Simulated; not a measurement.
Single-point calculation, with input and output: GdCd

The run: single-point calculation of GdCd (Pm-3m, 4 atoms in the cell). Method and program: DFT LDA+U, scalar-relativistic, plane waves, PAW, Ueff = 6 eV on Gd f, spin-polarised.

The structure was built on a prototype by a generator; it need not be a known phase. It belongs to a series of runs on one base structure; here: coarse mesh, to find the state of the open shells. Figures and captions count atoms from 1; the log counts them from 0 in places.

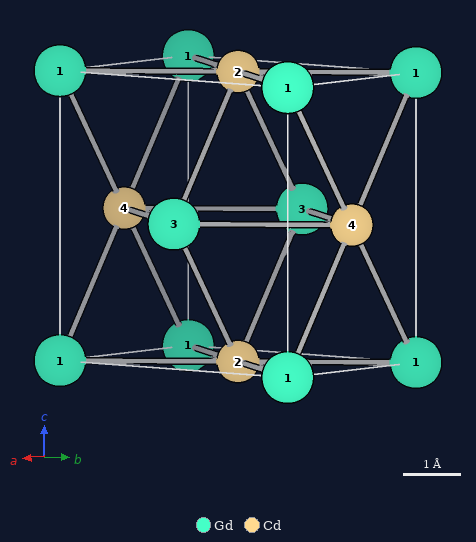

**Figure 1.** The structure as given in the input (ball-and-stick view of the reduced cell, seen at an oblique angle; atoms are numbered from 1 in the order of the input). An atom can appear more than once, as a periodic image. Near neighbours in the periodic cell (some may lie outside the picture): Gd has 8 Cd at 3.17 Å; Cd has 8 Gd at 3.17 Å.

Key numbers

| quantity | value |
| --- | --- |
| outcome | converged |
| space group (tolerance 0.01 Å) | Pm-3m (221) |
| electrons treated | 76 |
| free energy | −34490.4191 eV |
| Fermi energy | 14.626 eV |
| gap on the k-point mesh | none (metallic) |
| net moment of the cell | 0.00 μB |
| integrated absolute moment | 15.07 μB |
| pressure | −0.01 GPa |
| largest force (length of the vector) | under 0.001 eV/Å |
| hardware | 4 threads of Intel Xeon (Sapphire Rapids), 32 GiB of memory available, shared host |
| wall time | 4 s (CPU time 13 s) |
| peak memory | 0.63 GiB |

The electronic state found may not be the lowest one. Warnings of the run: another magnetic order may lie lower. DFT+U on an f shell has many self-consistent states, and spin–orbit coupling is left out here.

The input
```yaml
crystal:
  lattice:
    - [3.6607305968, 0.0, 0.0]
    - [0.0, 3.6607305968, 3.6607305968]
    - [0.0, 0.0, 7.3214611936]
  atoms:
    - { symbol: Gd, position: [0.0, 0.0, 0.0], spin: 7.0 }
    - { symbol: Cd, position: [0.5, 0.5, 0.0] }
    - { symbol: Gd, position: [0.0, 0.0, 0.5], spin: -7.0 }
    - { symbol: Cd, position: [0.5, 0.5, 0.5] }
basis:
  ecutwfc: 420
  ecutrho_ratio: 4
kpoints:
  mp_grid: { grid: [4, 4, 4] }
hamiltonian:
  xc: lda
  hubbard: { sites: [{ species: Gd, l: f, u_eff: 6.0 }] }
scf:
  occupations: { method: gaussian, width: 0.05 }
output:
  forces: true
  stress: true
  eigenvalues: true
  populations: true
  hubbard: { sites: [{ species: Gd, l: f }] }
magnetization:
  spin_polarized: true
```

Command:
```bash
dft run input.yaml --threads 4 --pin off --max-ram 9216MiB --backend cpu --events-out ev --progress --plain --runs-dir out
```

What the program printed
```
Gd: projections on atomic orbitals take those of the free atom [Kr 4d10] 4f7 5s2 5p6 5d1 6s2, of charge +0.00 (hamiltonian.pseudopotentials.projection_atoms); the dataset's partial waves leave at most 2.5e-4 of an orbital's norm unspanned inside its sphere
Cd: projections on atomic orbitals take those of the free atom [Ar 3d10] 4s2 4p6 4d10 5s2, of charge +0.00 (hamiltonian.pseudopotentials.projection_atoms); the dataset's partial waves leave at most 1.3e-5 of an orbital's norm unspanned inside its sphere
Engine: dft, x86_64-unknown-linux-gnu
Pseudopotentials: kind: paw
Pseudopotential: Gd, paw, valence charge 18, recommended cutoff 420 eV (normal), Gd.paw
Pseudopotential: Cd, paw, valence charge 20, recommended cutoff 420 eV (normal), Cd.paw
Functional definition: SPW92
  exchange = slater_x
  correlation = pw_c
Crystal: 4 atoms, lattice volume = 98.115 Å³
Basis set: ecut = 420 eV, 1901 PW (Γ)
Bands: 54, of which v1, the nominal top of the filled ones, is band 38 counted from 1 (37 counted from 0)
Symmetry: 16 space group operations
Space group: P4/mmm (ITA 123), of the structure as read, at distance tolerance 4.6e-5 Å
Magnetic group: BNS 123.349 (UNI 1009), of the structure as read, at distance tolerance 4.6e-5 Å
k-points: 18 of 64
Non-local potential: Gd, projectors of the file, l = 0: 3, l = 1: 2, l = 2: 2, l = 3: 3
Non-local potential: Cd, projectors of the file, l = 0: 3, l = 1: 2, l = 2: 2, l = 3: 1
PAW form: soft (Blöchl's): semilocal exchange-correlation on the pseudo side does not see the compensation charge
PAW frozen core: Gd, regenerated for the run's functional, and the local potential with it (the file was generated under x = pbe(κ = 0.804, μ = 0.2195149727645171), c = pbe(β = 0.06672455060314922))
PAW frozen core: Cd, regenerated for the run's functional, and the local potential with it (the file was generated under x = pbe(κ = 0.804, μ = 0.2195149727645171), c = pbe(β = 0.06672455060314922))
PAW one-centre angular grid: Gd, 590 points (default); XC on 64 Gauss nodes
PAW one-centre angular grid: Cd, 590 points (default); XC on 64 Gauss nodes
Initial density: superposition of atomic densities (chi_scale 0.1, normalization cell)
Starting moments: Σ|m| = 14 μB on 2 of 4 sites
Starting magnetic order: antiferromagnet; a translation exchanges its spin sublattices: spin-degenerate at every k-point
Initial wavefunctions: pseudopotential atomic-orbital guess
Functional: x = slater, c = lda
SCF iter   1: F=—  HF=-34489.144424 eV  |F-HF|=—  |Δ(HF+E_count)|=         —  Δρ=3.60e-2 (↑3.60e-2 ↓3.60e-2)  dr2=2.78e0  dr2_m=5.44e-1  M=0.000 μB ∫|m|=14.543 μB  β_m=0.30  ethr=3.10e-3  ⟨swp⟩=4.9  Hψ=3041  notcnv=0  defer=22
Mixer restart at iter 1: flushing history
preconditioner: auto → Kerker (q_TF=auto, 2.615 Å⁻¹)  [metal: Δε(μ)=0.022 eV  Ē_g=11.996 eV  σ=0.050 eV  W_gap=0.24  n_scr=30 (ndim 8)  ℏωp=28.1 eV  f_vac=0.000  D(μ)=7.11/eV (n_scr^D=68)]
spin=Collinear: Kerker preconditioning applied to the charge; magnetization (m = ρ↑ − ρ↓) channel mixes plain (no charge-response kernel on spin).
SCF iter   2: F=—  HF=-34489.396924 eV  |F-HF|=—  |Δ(HF+E_count)|=   2.53e-1  Δρ=2.73e-2 (↑2.73e-2 ↓2.73e-2)  dr2=1.30e0  dr2_m=3.87e-1  M=0.000 μB ∫|m|=14.656 μB  β_m=0.65  ethr=3.10e-3  ⟨swp⟩=1.9  Hψ=1218  notcnv=0  defer=180
SCF iter   3: F=—  HF=-34490.433883 eV  |F-HF|=—  |Δ(HF+E_count)|=    1.04e0  Δρ=3.34e-3 (↑3.34e-3 ↓3.34e-3)  dr2=3.98e-2  dr2_m=1.52e-3  M=0.000 μB ∫|m|=14.962 μB  β_m=0.67  ethr=1.71e-3  ⟨swp⟩=2.9  Hψ=1670  notcnv=0  defer=185
SCF iter   4: F=—  HF=-34490.415655 eV  |F-HF|=—  |Δ(HF+E_count)|=   1.82e-2  Δρ=1.48e-3 (↑1.48e-3 ↓1.48e-3)  dr2=6.50e-3  dr2_m=4.62e-4  M=0.000 μB ∫|m|=15.014 μB  β_m=0.84  ethr=5.24e-5  ⟨swp⟩=2.3  Hψ=1790  notcnv=0  defer=183
SCF iter   5: F=—  HF=-34490.419652 eV  |F-HF|=—  |Δ(HF+E_count)|=   4.00e-3  Δρ=7.34e-4 (↑7.34e-4 ↓7.34e-4)  dr2=1.50e-3  dr2_m=1.74e-4  M=0.000 μB ∫|m|=15.052 μB  β_m=0.78  ethr=8.56e-6  ⟨swp⟩=2.2  Hψ=1639  notcnv=0  defer=180
SCF iter   6: F=—  HF=-34490.419196 eV  |F-HF|=—  |Δ(HF+E_count)|=   4.56e-4  Δρ=2.19e-4 (↑2.19e-4 ↓2.19e-4)  dr2=2.14e-4  dr2_m=5.79e-6  M=0.000 μB ∫|m|=15.059 μB  β_m=0.85  ethr=1.97e-6  ⟨swp⟩=2.2  Hψ=1531  notcnv=0  defer=180
SCF iter   7: F=—  HF=-34490.419104 eV  |F-HF|=—  |Δ(HF+E_count)|=   9.16e-5  Δρ=8.37e-5 (↑8.37e-5 ↓8.37e-5)  dr2=3.13e-5  dr2_m=1.22e-6  M=0.000 μB ∫|m|=15.064 μB  β_m=0.89  ethr=2.81e-7  ⟨swp⟩=2.0  Hψ=1516  notcnv=0  defer=180
SCF iter   8: F=—  HF=-34490.419104 eV  |F-HF|=—  |Δ(HF+E_count)|=   2.70e-7  Δρ=2.11e-5 (↑2.11e-5 ↓2.11e-5)  dr2=2.42e-6  dr2_m=2.50e-8  M=0.000 μB ∫|m|=15.063 μB  β_m=0.95  ethr=4.12e-8  ⟨swp⟩=2.0  Hψ=1542  notcnv=0  defer=180
SCF iter   9: F=—  HF=-34490.419104 eV  |F-HF|=—  |Δ(HF+E_count)|=   4.38e-7  Δρ=5.50e-6 (↑5.50e-6 ↓5.50e-6)  dr2=2.58e-8  dr2_m=1.90e-8  M=0.000 μB ∫|m|=15.062 μB  β_m=0.97  ethr=3.18e-9  ⟨swp⟩=2.1  Hψ=1410  notcnv=0  defer=180
SCF iter  10: F=-34490.419104 eV  HF=-34490.419104 eV  |F-HF|=7.28e-12  |Δ(HF+E_count)|=   5.16e-8  Δρ=2.72e-6 (↑2.72e-6 ↓2.72e-6)  dr2=9.76e-9  dr2_m=3.66e-9  M=0.000 μB ∫|m|=15.062 μB  ethr=3.40e-11  ⟨swp⟩=9.7  Hψ=5071  notcnv=0
SCF 1 converged in 10 iterations: F = -34490.419104 eV  dr2 = 9.76e-9
  greatest PAW one-centre occupation: 1.000 electrons in one spin orbital (limit 2), on the Cd atom at site 3 (counted from 0), in its partial waves of l = 0
```

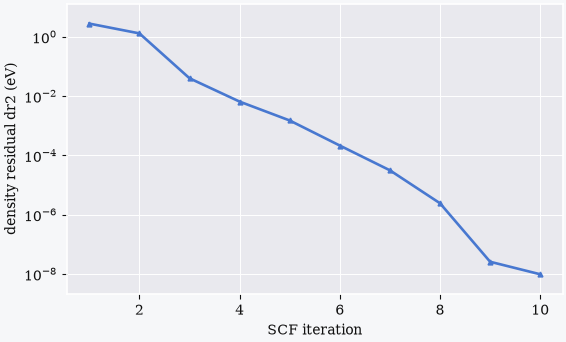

**Figure 2.** Convergence of the self-consistent field: density residual dr2 against the SCF iteration. The residual falls at every step.

```
WARN: an SCF from ferromagnetic starting moments (-7.00, 0.00, -7.00, 0.00 Bohr magnetons, atom by atom) was not made, by what the run has read of turns of its moments that order reads lower: the deck asks for what bars it, or types moments that do (magnetization.spin_polarized, in the input reference, names some of the keys), or the run goes by scf.lower_state_search: light, the default, which as a rule tries one only behind a close that has lost an order of both signs, or on which an open d or half-filled 4f shell of a PAW file has lost a moment that was set nearer to Hund's than to what is left; or, under a Hubbard U, one that names an f shell that the input leaves bare beside given moments, or a larger moment for a shell of low spin that is given one. standard, with a start from the atoms, tries one behind each close (in a relaxation, ahead of its steps or at their end). To set out from that order, type those moments (crystal.atoms[].spin; where shells were raised to Hund's moment, beside crystal.symmetry.detect: false) under scf.lower_state_search: light. The bands of the close that named these starting moments, or of the one ahead of a search that led to it (under cold or Methfessel-Paxton smearing those of the Gaussian ahead of it) read a cost of -172.00 meV for the turn to them, carried on from a small turn
SCF converged after 10 iterations
Magnetization: 0.0000 μB (38.0000 up, 38.0000 down)
Absolute magnetization: 15.0696 μB (∫|ρ↑−ρ↓|, with the PAW one-centre terms)
Spin contamination: 7.3595 ħ² per cell (⟨S²⟩ above its minimum at these occupations)
Per-site moments (μB) at R_I (Å): [(7.249241243585037, 1.3077428484614049), (1.5533932105516883e-15, 1.3077428484614049), (-7.249241243585037, 1.3077428484614049), (-1.7362545478250802e-15, 1.3077428484614049)]
Free energy (F): -34490.419104 eV
Harris-Foulkes:  -34490.419104 eV  (|F-HF|=7.28e-12)
Internal energy: -34490.406192 eV  (E = F + TS)
E sigma→0 (E₀):  -34490.412648 eV
Entropy (-TS):   -0.012912 eV (-3.228 meV/atom)
Fermi energy:    14.626407 eV
--- Per-component energies (eV) ---
  E_band       = -811.372810
  E_kinetic    = 1826.402499
  E_local      = -9851.178715  (includes V_loc(G=0)·N_el)
  E_nonlocal   = 659.344368
  E_hartree    = 4419.210551
  E_xc         = -819.627019
  E_vxc        = -955.424134  (∫ρ·V_xc dr)
  E_hubbard    = 0.105409  (on-site DFT+U / exact-exchange correction)
  E_vhub       = -41.860366  (the Hubbard potential's part of the band-sum identity)
  E_paw        = -20377.250410  (= ΣΔE_a)
  E_vpaw       = -1287.086800  (= ΣTr[D̂ρ^β])
  E_aug_tail   = 0.000021  (compensation charges beyond the density's cutoff)
  E_ewald      = -10351.504100
  E_core_change = 4.091204  (= ΣΔE_core)
  E_smearing   = -0.012912  (= −TS)
  E_closure    = 0.000000  (closes the sum)
  Σ components = -34490.419104   (vs F -34490.419104, Δ=0.00e0)
--- Forces (eV/Å), atoms counted from 1 ---
  atom   1  Gd     0.00000000     0.00000000     0.00000000
  atom   2  Cd    -0.00000000    -0.00000000     0.00000000
  atom   3  Gd    -0.00000000     0.00000000     0.00000000
  atom   4  Cd     0.00000000     0.00000000     0.00000000
  max |Σ_I F_I| component: 1.26e-29 eV/Å
--- Stress (GPa, compression-positive) ---
        0.276432      -0.000000      -0.000000
       -0.000000      -0.158074       0.000000
        0.000000       0.000000      -0.158074
  P = ⅓ Tr σ = -0.0132 GPa (-0.132 kbar)
--- Band table (eV; the first three rows and the last of 36) ---
  k-point 0 ↑: bands = ["-87.9000", "-87.8999", "-49.0238", "-49.0238", "-49.0181", "-49.0181", "-49.0157", "-49.0154", "-30.8442", "-27.8145", "-8.2789", "-8.2789", "-8.0726", "-5.9867", "-5.9867", "-5.7116", "5.6892", "5.7075", "5.7228", "5.8696", "5.8898", "5.8898", "6.0410", "6.0426", "6.0426", "6.3004", "6.3660", "6.3660", "6.3763", "6.3763", "6.3908", "6.3985", "6.4241", "7.5388", "10.7245", "14.3454", "14.5705", "14.6622", "14.6622", "15.1832", "17.3294", "17.3294", "17.4173", "17.4246", "17.4246", "17.4475", "17.4612", "17.4615", "17.4615", "18.9443", "19.2213", "19.2213", "19.7506", "19.7600"]
  k-point 1 ↑: bands = ["-87.9000", "-87.8999", "-49.0237", "-49.0237", "-49.0182", "-49.0182", "-49.0156", "-49.0154", "-30.8440", "-27.8145", "-8.2830", "-8.2745", "-8.0736", "-6.0085", "-5.9946", "-5.7140", "5.7296", "5.7717", "5.7887", "5.8558", "5.9029", "5.9090", "6.0012", "6.0156", "6.0318", "6.1928", "6.3662", "6.3857", "6.4048", "6.4079", "6.4095", "6.4164", "6.4804", "8.0318", "10.5575", "13.3690", "14.5885", "14.6025", "14.7153", "15.8330", "16.7950", "16.8173", "17.3030", "17.3523", "17.4063", "17.4158", "17.4553", "17.5358", "17.6363", "17.6437", "17.9538", "18.9899", "19.7332", "20.1088"]
  k-point 2 ↑: bands = ["-87.9000", "-87.8999", "-49.0236", "-49.0236", "-49.0183", "-49.0183", "-49.0156", "-49.0155", "-30.8437", "-27.8144", "-8.2871", "-8.2701", "-8.0747", "-6.0300", "-6.0025", "-5.7164", "5.7681", "5.8337", "5.8842", "5.9030", "5.9089", "5.9585", "5.9589", "5.9679", "6.0046", "6.0432", "6.3656", "6.3958", "6.4112", "6.4163", "6.4168", "6.4589", "6.5460", "9.2902", "9.3806", "13.6032", "14.2312", "14.6139", "14.7641", "15.3339", "16.1986", "16.4035", "17.2352", "17.2691", "17.3303", "17.3813", "17.4518", "17.4927", "17.5469", "17.6221", "17.8231", "18.7191", "19.6813", "19.8751"]
  k-point 17 ↓: bands = ["-87.8999", "-87.8999", "-49.0245", "-49.0225", "-49.0193", "-49.0175", "-49.0175", "-49.0170", "-30.8267", "-27.7927", "-8.4011", "-8.2534", "-8.2534", "-6.1168", "-5.9418", "-5.9418", "5.6857", "5.7128", "5.8603", "5.8603", "5.8796", "5.8951", "5.8951", "5.9003", "6.3049", "6.3049", "6.3653", "6.3739", "6.3744", "6.3745", "6.3745", "6.4183", "6.4183", "10.7306", "10.7306", "14.4170", "14.6613", "14.6613", "14.7791", "14.8598", "14.9409", "17.1081", "17.3443", "17.4057", "17.4424", "17.4424", "17.4953", "17.5528", "17.5528", "17.5672", "17.5672", "18.0536", "20.0075", "20.7031"]
Occupation matrices written to [file]
--- Löwdin populations: 4 sites ---
  site symbol       q [e]    m [muB]
     0     Gd     18.6691     7.5919
     1     Cd     18.9982     0.0000
     2     Gd     18.6691    -7.5919
     3     Cd     18.9982     0.0000
  spilling = 0.008756 (of n_electrons = 76.000000)
--- Occupation matrices: 2 shells (run DFT+U table (all-electron-ortho-atomic); ε = 4.27e-4) ---
  Gd0 f_4F: site group Oh (m-3m); on the run's cell D4h (4/mmm)
  Gd0 f_4F up     Tr n = 6.9971  λ = 0.999 0.999 1.000 1.000 1.000 1.000 1.000  [7× z3 0.14 (T1u 0.43) T1u(0.43)/Eu(0.57)]
  Gd0 f_4F dn     Tr n = 0.0147  λ = 0.001 0.001 0.001 0.002 0.003 0.003 0.004  [3× z3 0.33 (T1u 1.00) T1u(1.00)/Eu(0.67) | xyz 1.00 (A2u 1.00) A2u(1.00)/B1u(1.00) | 3× z(x2-y2) 0.33 (T2u 1.00) T2u(1.00)/Eu(0.67)]
  Gd2 f_4F: site group Oh (m-3m); on the run's cell D4h (4/mmm)
  Gd2 f_4F up     Tr n = 0.0147  λ = 0.001 0.001 0.001 0.002 0.003 0.003 0.004  [3× z3 0.33 (T1u 1.00) T1u(1.00)/Eu(0.67) | xyz 1.00 (A2u 1.00) A2u(1.00)/B1u(1.00) | 3× z(x2-y2) 0.33 (T2u 1.00) T2u(1.00)/Eu(0.67)]
  Gd2 f_4F dn     Tr n = 6.9971  λ = 0.999 0.999 1.000 1.000 1.000 1.000 1.000  [7× z3 0.14 (T1u 0.43) T1u(0.43)/Eu(0.57)]
  Tr n, λ and their labels are of the run-group-symmetrised matrices; stabiliser: 32 of 64 elements of G0×{1,Θ} (closed), max defect 3.2e-15 at τ = 9.1e-5
```

File populations.tsv
```
# site	symbol	l	j	q_up	q_dn
# orbitals = lowdin
# n_electrons = 76.000000
# spilling = 0.008756
# projection_atom_Gd: [Kr 4d10] 4f7 5s2 5p6 5d1 6s2
# projection_atom_Cd: [Ar 3d10] 4s2 4p6 4d10 5s2
0	Gd	0_5S	-	0.987001	0.988956
0	Gd	0_6S	-	0.454621	0.422444
0	Gd	1_5P	-	2.992153	2.987064
0	Gd	2_5D	-	1.698935	1.123360
0	Gd	3_4F	-	6.997810	0.016781
1	Cd	0_4S	-	0.992769	0.992769
1	Cd	0_5S	-	0.554992	0.554992
1	Cd	1_4P	-	2.996658	2.996658
1	Cd	2_4D	-	4.954664	4.954664
2	Gd	0_5S	-	0.988956	0.987001
2	Gd	0_6S	-	0.422444	0.454621
2	Gd	1_5P	-	2.987064	2.992153
2	Gd	2_5D	-	1.123360	1.698935
2	Gd	3_4F	-	0.016781	6.997810
3	Cd	0_4S	-	0.992769	0.992769
3	Cd	0_5S	-	0.554992	0.554992
3	Cd	1_4P	-	2.996658	2.996658
3	Cd	2_4D	-	4.954664	4.954664
```

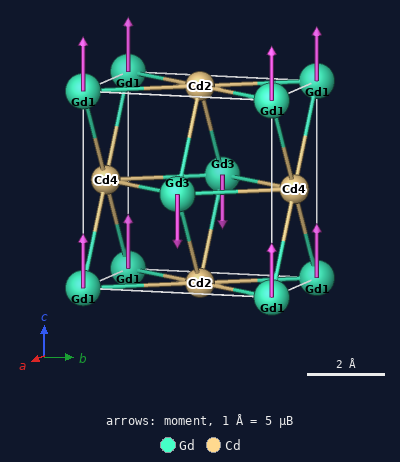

**Figure 3.** Magnetic moments of the sites as pink arrows (ball-and-stick view of the reduced cell, seen slightly off an axis; atoms are numbered from 1 in the order of the input); small moments hardly show. The run is collinear, so the axis drawn is arbitrary. Site moments: Gd1 (7.25 μB); Gd3 (−7.25 μB). They are counted near the atoms and needn't add up to the moment of the cell.
